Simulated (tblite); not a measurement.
C$_{7}$H$_{17}$BSi: frequency calculation

System: C$_{7}$H$_{17}$BSi, SMILES CB(C)[Si]1(C(C)C)CC1.
Method: GFN2-xTB harmonic vibrations, gas phase (tblite 0.8.0).

It belongs to a series of runs on one base structure; here: H on Si replaced by iPr.

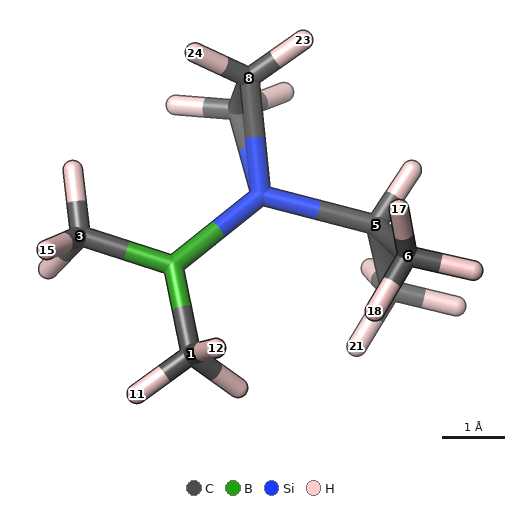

*The structure as given in the input (stick view, seen at a tilt; atoms are numbered from 1 in the order of the input).*

Bond lengths as drawn: B–C 1.58 Å, B–Si 1.93 Å, C–C 1.51 to 1.53 Å, C–H 1.08 to 1.09 Å and C–Si 1.91 to 1.92 Å.

## Results in brief

- outcome: converged
- total energy: −722.0526 eV
- zero-point energy: 140.5870 kcal/mol
- hardware: 1 CPU thread, shared host
- wall time: 2.5 s
- peak memory: 0.18 GiB

## Input
```
{"job": {"kind": "ir", "xc": "GFN2-xTB", "basis": "xTB"}, "charge": 0, "multiplicity": 1}
C     -1.926769    -0.909807     1.423134
B     -1.662935     0.051325     0.197485
C     -2.910557     0.717807    -0.503080
Si     0.124271     0.415266    -0.424413
C      1.731106    -0.394012     0.251234
C      1.849732    -0.220604     1.763561
C      1.795154    -1.877730    -0.106466
C      0.514144     2.112120    -1.222234
C      0.391305     0.993264    -2.229886
H     -1.297280    -1.798807     1.411074
H     -2.960670    -1.235869     1.520708
H     -1.675937    -0.383358     2.346340
H     -2.664528     1.523386    -1.190682
H     -3.444511    -0.039493    -1.080106
H     -3.633532     1.099379     0.217220
H      2.595292     0.096513    -0.208411
H      1.834841     0.832247     2.036796
H      1.025163    -0.716525     2.271457
H      2.779485    -0.655659     2.130506
H      1.756184    -2.017791    -1.184265
H      0.958924    -2.416123     0.335976
H      2.716480    -2.327333     0.264016
H      1.497580     2.542281    -1.104692
H     -0.255185     2.868821    -1.254482
H     -0.455453     1.044522    -2.897357
H      1.296650     0.718796    -2.750159
```

The first line tells a small driver script what to run in tblite; the rest is the geometry in Å.

Run as:
```bash
OMP_NUM_THREADS=1 python <driver script> task.json out
```

## What the program printed
```
mode    cm-1     km/mol
  1      39.6      0.31
  2      45.3      0.01
  3      58.2      0.39
  4      87.8      0.19
  5      93.4      0.33
  6     107.1      3.45
  7     133.3      3.56
  8     156.2      0.05
  9     218.4      1.86
 10     225.0      0.14
 11     245.0      0.42
 12     265.5      0.62
 13     277.4      3.89
 14     323.7      3.05
 15     339.2      2.82
 16     407.9      3.24
 17     510.7      0.77
 18     644.9     26.11
 19     646.4      6.96
 20     696.6      2.23
 21     701.6     24.92
 22     714.3      6.09
 23     765.1     97.28
 24     832.9     80.24
 25     846.8     31.91
 26     860.9     29.26
 27     870.7      8.45
 28     943.0      2.38
 29     947.2     18.77
 30     989.9    146.31
 31     992.7      0.63
 32    1024.8     18.79
 33    1038.1      6.41
 34    1092.7    101.30
 35    1114.6     87.89
 36    1130.5      0.19
 37    1133.6     59.29
 38    1172.5      0.02
 39    1177.9      0.52
 40    1273.7      2.24
 41    1305.8      0.28
 42    1384.5     32.74
 43    1391.3     16.13
 44    1412.1      1.49
 45    1424.4      0.52
 46    1432.7      0.11
 47    1457.8      3.87
 48    1485.9      2.01
 49    1488.3      2.72
 50    1494.4      1.40
 51    1501.7      2.47
 52    1502.4      0.81
 53    1511.8      0.94
 54    1514.3      1.76
 55    1518.4      3.37
 56    2926.0     24.77
 57    2978.9     11.83
 58    2984.5     27.13
 59    2995.9      1.06
 60    2999.6    131.05
 61    3008.9      6.10
 62    3012.6     38.16
 63    3017.4     14.11
 64    3024.4     58.02
 65    3025.8     50.55
 66    3031.2     14.76
 67    3032.3     30.81
 68    3037.3     26.62
 69    3064.6     35.79
 70    3069.5     26.00
 71    3071.1      5.45
 72    3090.7     75.81
```

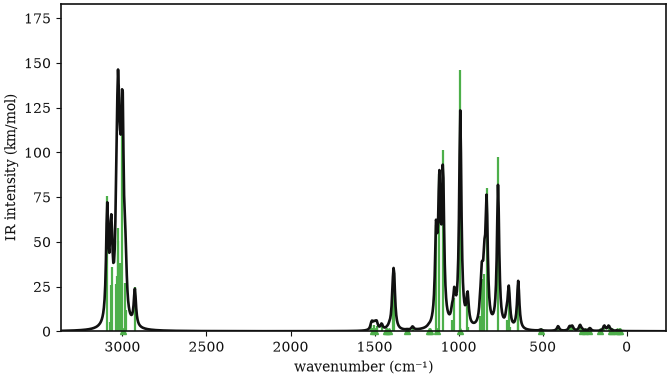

*Harmonic infrared spectrum, unscaled: sticks (degenerate modes added up, dark ones marked on the axis) with a Lorentzian envelope of 16 cm⁻¹ full width, scaled to the tallest stick.*

72 modes from 40 to 3091 cm⁻¹, none imaginary. The strongest line is at 990 cm⁻¹ (146 km/mol).

Hardware used: one thread of Arm Neoverse N1. The machine was shared with other jobs.
